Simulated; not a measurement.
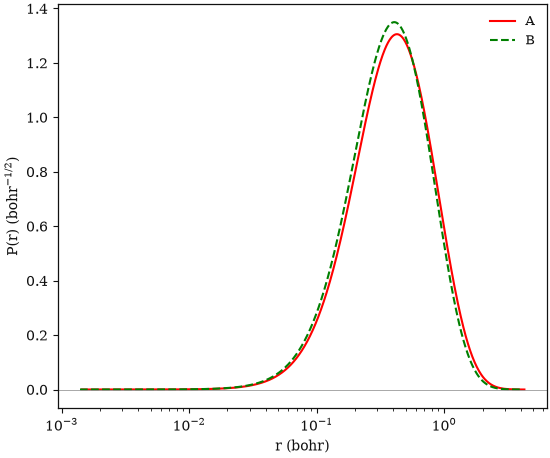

Two nuclei with the same 28 electrons, [Ar] 3d10, were computed: Br⁷⁺; Kr⁸⁺. Method: scalar-relativistic Kohn-Sham, LB94 model potential, spin-polarised, spherical densities, finite nucleus; computed with the in-house radial solver.

The plot shows P(r) = r R(r) of the 3d down orbital in both runs (large components where relativistic).

> Assign A and B.

A is Br⁷⁺ (⟨r⟩ = 0.575 bohr, eigenvalue −191.3 eV); B is Kr⁸⁺ (⟨r⟩ = 0.542 bohr, eigenvalue −231.4 eV). The larger nuclear charge pulls the orbital in.

Cost: of two timed runs behind this, the shorter took 8.5 s of wall time and the longer 9.7 s, on one thread (processor not recorded).
